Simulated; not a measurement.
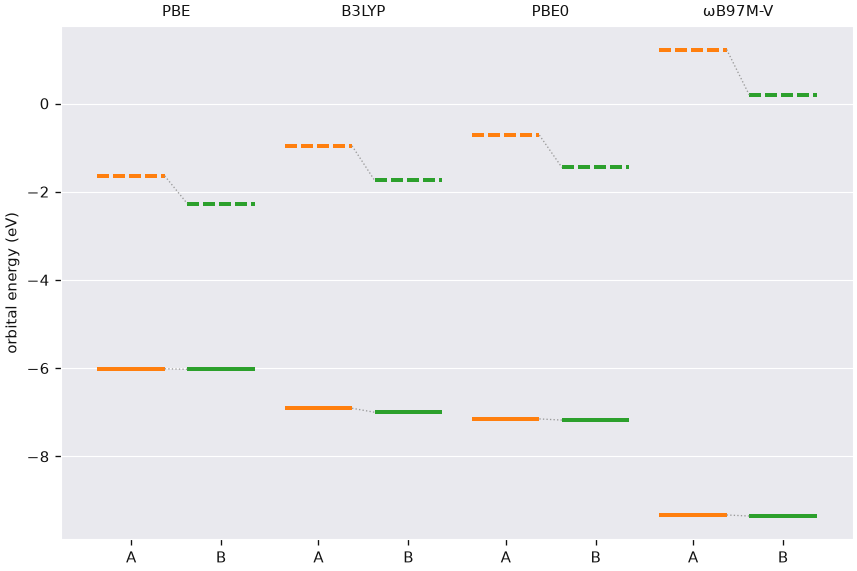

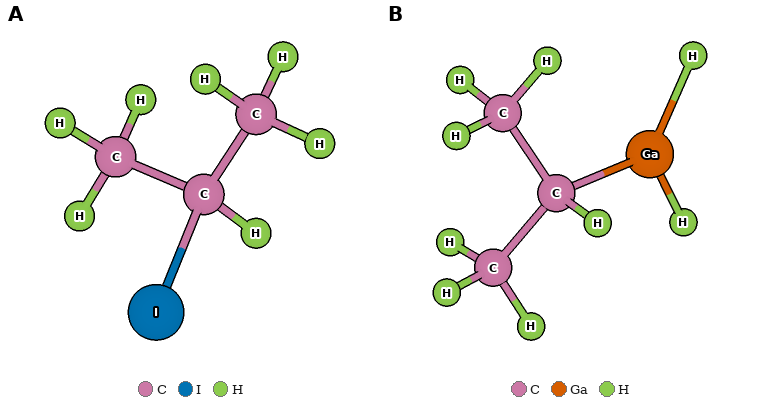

One change: A, C₃H₇I (SMILES CC(C)I), becomes B, C₃H₉Ga (SMILES C[CH](C)[GaH2]). I on C is replaced by GaH₂. HOMO (solid) and LUMO (dashed) computed in def2-TZVPP at PBE0-D4/def2-TZVP geometries, both minima by their frequencies, gas phase. Empty levels above zero depend strongly on the basis.

Question: What does the change do to HOMO and LUMO?

Answer: PBE: the HOMO hardly moves, the LUMO falls by 0.63 eV, and the separation goes from 4.37 to 3.76 eV. B3LYP: the HOMO falls by 0.09 eV, the LUMO falls by 0.78 eV, and the separation goes from 5.95 to 5.26 eV. PBE0: the HOMO falls by 0.03 eV, the LUMO falls by 0.73 eV, and the separation goes from 6.43 to 5.73 eV. ωB97M-V: the HOMO falls by 0.02 eV, the LUMO falls by 1.02 eV, and the separation goes from 10.55 to 9.55 eV.

Question: Do the functionals agree on the effect?

Answer: They agree on the direction for both levels; the HOMO shift lies between −0.09 and −0.01 eV and the LUMO shift between −1.02 and −0.63 eV, while the separations themselves differ by up to 6.2 eV between functionals.

Known limits of this run: core potentials past krypton; spin-orbit coupling is left out, and with I it can shift these values.
